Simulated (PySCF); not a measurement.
# C$_{3}$H$_{12}$N$_{2}$Si$_{3}$: what the fields show

```yaml
atoms:
  - { symbol: N, position_ang: [-1.5188, -3.2697, -0.7777] }
  - { symbol: C, position_ang: [-1.0683, -2.7882, 0.1595] }
  - { symbol: C, position_ang: [-0.4843, -2.1428, 1.2846] }
  - { symbol: Si, position_ang: [0.1135, -0.3673, 0.7888] }
  - { symbol: C, position_ang: [1.3007, -0.6132, -0.6852] }
  - { symbol: Si, position_ang: [2.0505, 0.9710, -1.4112] }
  - { symbol: Si, position_ang: [-1.7180, 0.9621, 0.3247] }
  - { symbol: N, position_ang: [-1.1345, 2.5765, 0.4885] }
  - { symbol: H, position_ang: [0.3544, -2.7442, 1.6363] }
  - { symbol: H, position_ang: [-1.2216, -2.0863, 2.0852] }
  - { symbol: H, position_ang: [0.9427, 0.0210, 1.9508] }
  - { symbol: H, position_ang: [0.7608, -1.1364, -1.4768] }
  - { symbol: H, position_ang: [2.1122, -1.2807, -0.3895] }
  - { symbol: H, position_ang: [3.0463, 0.6438, -2.4339] }
  - { symbol: H, position_ang: [2.6871, 1.7497, -0.3450] }
  - { symbol: H, position_ang: [0.9866, 1.7830, -2.0125] }
  - { symbol: H, position_ang: [-2.7996, 0.8913, 1.3164] }
  - { symbol: H, position_ang: [-2.3406, 0.6582, -0.9783] }
  - { symbol: H, position_ang: [-0.2817, 2.8447, 0.0247] }
  - { symbol: H, position_ang: [-1.7925, 3.3380, 0.4477] }
```

Geometry: GFN2-xTB.

These are results of PBE0/pcSseg-1, SCF density, gas phase, non-relativistic (PySCF), not measurements.

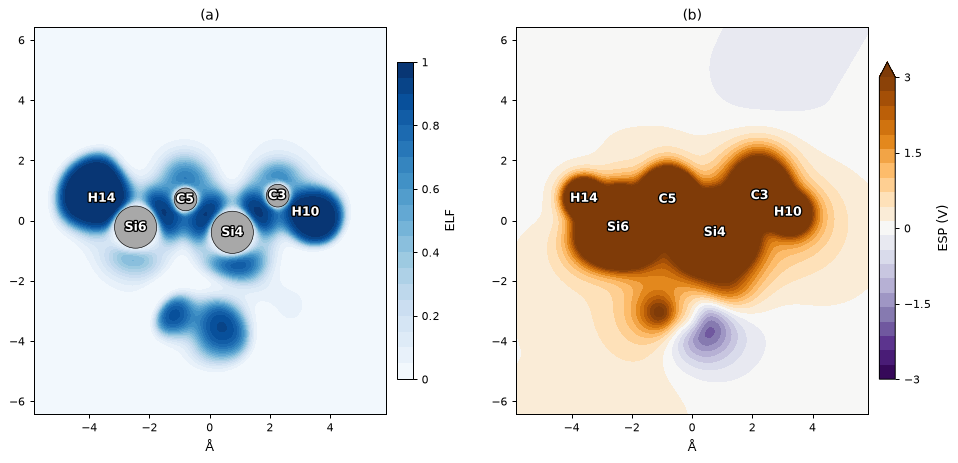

Figure 1. (a) ELF; (b) electrostatic potential on the plane of atoms C5, Si6 and H14. Grey discs cover the atomic cores in the ELF map.

Interpret the plot.

The plane passes through C, Si and H nuclei.
C–Si (1.90 Å): the ELF peaks at about 0.95 between the atoms (a shared electron pair).
C–Si (1.94 Å): the ELF peaks at about 0.95 between the atoms; a covalent bond.
The ELF also peaks beside N8, away from the bonds: lone-pair regions.
In this plane, outside the dense part of the molecule, the potential is most negative (−1.9 V) near N8, which lies off the plane.

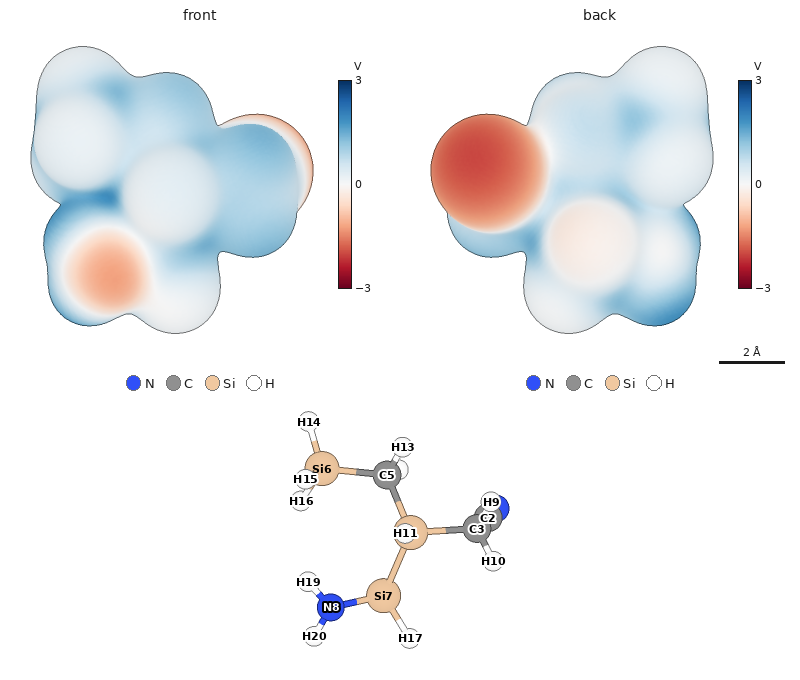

Figure 2. The molecular electrostatic potential painted on the density surface at 0.002 e/bohr³, seen from the front and from behind; the colour scale runs from red (negative) to blue (positive). The bare structure is drawn below in the same view.

Which sites attract a positive test charge, and which a negative one?

A positive charge is drawn to the negative regions and a negative charge to the positive ones. The most negative region (about −2.0 V) lies over N1, the most positive (about +1.7 V) over Si4, Si6, H19 and H20. N1 is a likely acceptor of a hydrogen bond.

What dipole moment does the calculation give?

Its dipole moment is 3.68 D.

The PBE0/pcSseg-1 NMR shielding run behind this (20 atoms in its input) took 2.4 min on one thread of Intel Xeon at 2.5 GHz, with a peak memory of 0.94 GiB. The host was shared with other jobs.
